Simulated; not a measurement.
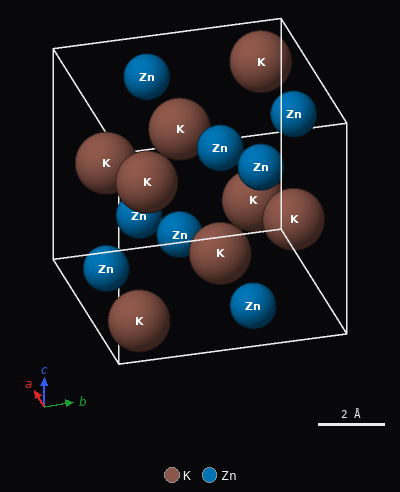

The input geometry (spheres-only view of the cell 4 times as large as that of the calculation, set on its symmetry axes, seen at an oblique angle). An atom can appear more than once, as a periodic image.

**Single-point calculation, with input and output: KZn**

- system: KZn (Fd-3m, 4 atoms in the cell)
- method: DFT, PBEsol, plane waves, PAW, no spin polarisation

Some settings of this run were made unusual or wrong on purpose.

The input
```yaml
crystal:
  lattice:
    - [0.0, 3.6100884121, 3.6100884121]
    - [3.6100884121, 0.0, 3.6100884121]
    - [3.6100884121, 3.6100884121, 0.0]
  atoms:
    - { symbol: K, position: [0.125, 0.125, 0.125] }
    - { symbol: K, position: [-0.125, -0.125, -0.125] }
    - { symbol: Zn, position: [0.375, 0.375, 0.375] }
    - { symbol: Zn, position: [-0.375, -0.375, -0.375] }
kpoints:
  mp_grid: { grid: [1, 1, 1] }
  band_path:
    path:
      - [0.0, 0.0, 0.0]
      - [0.5, 0.0, 0.5]
      - [0.625, 0.25, 0.625]
      - [0.375, 0.375, 0.75]
      - [0.0, 0.0, 0.0]
      - [0.5, 0.5, 0.5]
      - [0.5, 0.25, 0.75]
      - [0.5, 0.0, 0.5]
    npoints: 14
scf:
  occupations: { method: fermi_dirac, width: 0.05 }
  max_iter: 50
hamiltonian:
  xc: pbesol
  pseudopotentials: { kind: paw }
output:
  forces: true
  stress: true
  eigenvalues: true
  populations: true
```

Launch command:
```bash
dft run input.yaml --threads 1 --pin off --max-ram 3072MiB --backend cpu --events-out ev --progress --plain --runs-dir out
```

The program's output
```
Engine: dft, x86_64-unknown-linux-gnu
Pseudopotentials: kind: paw
Pseudopotential: K, paw, valence charge 9, recommended cutoff 420 eV (normal), K.paw
Pseudopotential: Zn, paw, valence charge 12, recommended cutoff 420 eV (normal), Zn.paw
Functional definition: PBEsol
  exchange = pbesol_x
  correlation = pbesol_c
Crystal: 4 atoms, lattice volume = 94.099 Å³
Basis set: ecut = 420 eV, 1837 PW (Γ), exchange–correlation on 72×72×72 points (8 copies of the dense FFT grid, shifted against one another)
Bands: 26, of which v1, the nominal top of the filled ones, is band 21 counted from 1 (20 counted from 0)
Symmetry: 48 space group operations
Space group: Fd-3m (ITA 227), of the structure as read, at distance tolerance 4.5e-5 Å
k-points: 1
Non-local potential: K, projectors of the file, l = 0: 3, l = 1: 2, l = 2: 2
Non-local potential: Zn, projectors of the file, l = 0: 2, l = 1: 2, l = 2: 3, l = 3: 1
PAW form: soft (Blöchl's): semilocal exchange-correlation on the pseudo side does not see the compensation charge
PAW frozen core: K, regenerated for the run's functional, and the local potential with it (the file was generated under x = pbe(κ = 0.804, μ = 0.2195149727645171), c = pbe(β = 0.06672455060314922))
PAW frozen core: Zn, regenerated for the run's functional, and the local potential with it (the file was generated under x = pbe(κ = 0.804, μ = 0.2195149727645171), c = pbe(β = 0.06672455060314922))
PAW one-centre angular grid: K, 110 points (default); XC on 64 Gauss nodes
PAW one-centre angular grid: Zn, 590 points (default); XC on 64 Gauss nodes
Initial density: superposition of atomic densities (neutral atoms: chi_scale 0, normalization atom), corrected by the library's trained network
Initial wavefunctions: pseudopotential atomic-orbital guess
Functional: x = pbesol(κ = 0.804, μ = 0.12345679012345678), c = pbesol(β = 0.046)
SCF iter   1: F=—  HF=-9584.890251 eV  |F-HF|=—  |Δ(HF+E_count)|=         —  Δρ=1.99e-2  dr2=3.76e-1  ethr=1.77e-3  ⟨swp⟩=5.0  Hψ=106  notcnv=0
preconditioner: auto → none  [insulator: Δε(μ)=0.185 eV  Ē_g=10.867 eV  σ=0.050 eV  W_gap=0.61  n_scr=14 (ndim 8)  ℏωp=23.6 eV  f_vac=0.000  D(μ)=28.90/eV (n_scr^D=644)  ε∞_Penn≈5.7]
SCF iter   2: F=—  HF=-9584.855503 eV  |F-HF|=—  |Δ(HF+E_count)|=   3.47e-2  Δρ=1.27e-2  dr2=1.10e-1  ethr=8.95e-4  ⟨swp⟩=2.0  Hψ=37  notcnv=0
SCF iter   3: F=—  HF=-9584.875703 eV  |F-HF|=—  |Δ(HF+E_count)|=   2.02e-2  Δρ=8.56e-3  dr2=7.09e-2  ethr=2.63e-4  ⟨swp⟩=2.0  Hψ=44  notcnv=0
SCF iter   4: F=—  HF=-9584.850966 eV  |F-HF|=—  |Δ(HF+E_count)|=   2.47e-2  Δρ=1.28e-3  dr2=1.28e-3  ethr=1.69e-4  ⟨swp⟩=2.0  Hψ=52  notcnv=0
SCF iter   5: F=—  HF=-9584.851400 eV  |F-HF|=—  |Δ(HF+E_count)|=   4.34e-4  Δρ=5.59e-4  dr2=5.91e-4  ethr=3.04e-6  ⟨swp⟩=3.0  Hψ=49  notcnv=0
SCF iter   6: F=—  HF=-9584.851386 eV  |F-HF|=—  |Δ(HF+E_count)|=   1.39e-5  Δρ=2.78e-4  dr2=3.02e-5  ethr=1.41e-6  ⟨swp⟩=2.0  Hψ=31  notcnv=0
SCF iter   7: F=—  HF=-9584.851382 eV  |F-HF|=—  |Δ(HF+E_count)|=   4.16e-6  Δρ=4.22e-5  dr2=7.06e-7  ethr=7.20e-8  ⟨swp⟩=3.0  Hψ=57  notcnv=0
SCF iter   8: F=—  HF=-9584.851382 eV  |F-HF|=—  |Δ(HF+E_count)|=   4.21e-8  Δρ=1.36e-5  dr2=1.24e-7  ethr=2.38e-10  ⟨swp⟩=5.0  Hψ=109  notcnv=0
SCF iter   9: F=-9584.851382 eV  HF=-9584.851382 eV  |F-HF|=4.95e-10  |Δ(HF+E_count)|=   1.19e-8  Δρ=1.31e-6  dr2=9.53e-10  ethr=2.38e-10  ⟨swp⟩=4.0  Hψ=77  notcnv=0
SCF 1 converged in 9 iterations: F = -9584.851382 eV  dr2 = 9.53e-10
  greatest PAW one-centre occupation: 0.988 electrons in one spin orbital (limit 2), on the K atom at site 1 (counted from 0), in its partial waves of l = 0
```

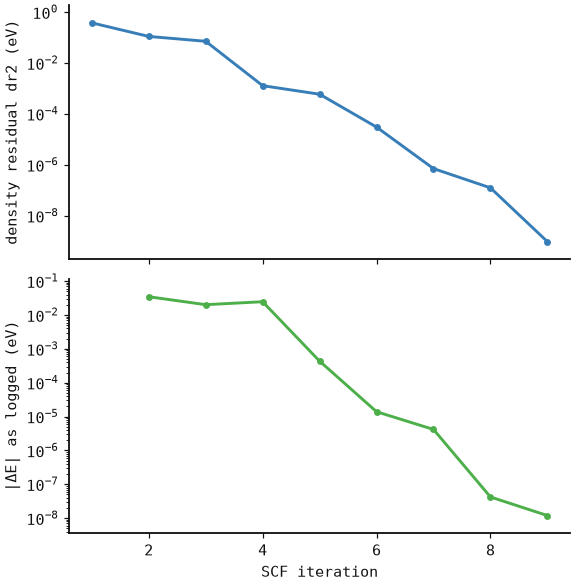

Convergence of the self-consistent field: density residual dr2 and size of the energy change against the SCF iteration. The residual falls at every step.

```
NSCF: frozen V_eff on 99 k-points
SCF converged after 9 iterations
Free energy (F): -9584.851382 eV
Harris-Foulkes:  -9584.851382 eV  (|F-HF|=4.95e-10)
Internal energy: -9584.598552 eV  (E = F + TS)
E sigma→0 (E₀):  -9584.724967 eV
Entropy (-TS):   -0.252830 eV (-63.208 meV/atom)
Fermi energy:    8.775135 eV
--- Per-component energies (eV) ---
  E_band       = -130.471554
  E_kinetic    = 781.264142
  E_local      = -4603.288314  (includes V_loc(G=0)·N_el)
  E_nonlocal   = 1245.960293
  E_hartree    = 1854.341785
  E_xc         = -541.566053
  E_vxc        = -436.115095  (∫ρ·V_xc dr)
  E_paw        = -5090.997462  (= ΣΔE_a)
  E_vpaw       = -826.974200  (= ΣTr[D̂ρ^β])
  E_aug_tail   = -0.000653  (compensation charges beyond the density's cutoff)
  E_ewald      = -3232.122771
  E_core_change = 1.810480  (= ΣΔE_core)
  E_smearing   = -0.252830  (= −TS)
  E_closure    = 0.000000  (closes the sum)
  Σ components = -9584.851382   (vs F -9584.851382, Δ=0.00e0)
--- Forces (eV/Å), atoms counted from 1 ---
  atom   1  K     -0.00000000    -0.00000000     0.00000000
  atom   2  K     -0.00000000     0.00000000    -0.00000000
  atom   3  Zn    -0.00000000     0.00000000    -0.00000000
  atom   4  Zn    -0.00000000    -0.00000000     0.00000000
  max |Σ_I F_I| component: 1.24e-24 eV/Å
--- Stress (GPa, compression-positive) ---
       14.261561       0.000000      -0.000000
        0.000000      14.261561      -0.000000
        0.000000       0.000000      14.261561
  P = ⅓ Tr σ = 14.2616 GPa (142.616 kbar)
--- Band table (eV) ---
  k-point 0: bands = ["-24.0754", "-23.7503", "-7.8242", "-7.8242", "-7.8242", "-7.2795", "-7.2795", "-7.2795", "0.7631", "0.7631", "0.8155", "0.8155", "0.8155", "0.9845", "0.9845", "0.9845", "1.0246", "1.0246", "1.4053", "8.7074", "8.7951", "8.7951", "8.7951", "9.9692", "9.9692", "9.9692"]
--- Löwdin populations: 4 sites ---
  site symbol       q [e]
     0      K      8.5499
     1      K      8.5499
     2     Zn     11.2155
     3     Zn     11.2155
  spilling = 0.058792 (of n_electrons = 42.000000)
```

File populations.tsv
```
# site	symbol	l	j	q
# orbitals = lowdin
# n_electrons = 42.000000
# spilling = 0.058792
0	K	0_3S	-	1.952154
0	K	0_4S	-	0.602722
0	K	1_3P	-	5.994979
1	K	0_3S	-	1.952154
1	K	0_4S	-	0.602722
1	K	1_3P	-	5.994979
2	Zn	0_4S	-	1.230942
2	Zn	2_3D	-	9.984574
3	Zn	0_4S	-	1.230942
3	Zn	2_3D	-	9.984574
```

Outcome

| quantity | value |
| --- | --- |
| outcome | converged |
| space group (tolerance 0.01 Å) | Fd-3m (227) |
| electrons treated | 42 |
| free energy | −9584.8514 eV |
| Fermi energy | 8.775 eV |
| pressure | 14.26 GPa |
| largest force (length of the vector) | under 0.001 eV/Å |
| hardware | 1 thread of Intel Xeon (Granite Rapids), 144 GiB of memory available, shared host |
| wall time | 2.6 s |
| peak memory | 0.43 GiB |

The input was spoiled on purpose: one k-point for a small cell (`kpoints.mp_grid.grid`). One point cannot sample the zone of a small cell. The run converged all the same; its numbers are those of the faulty input and shouldn't be used.
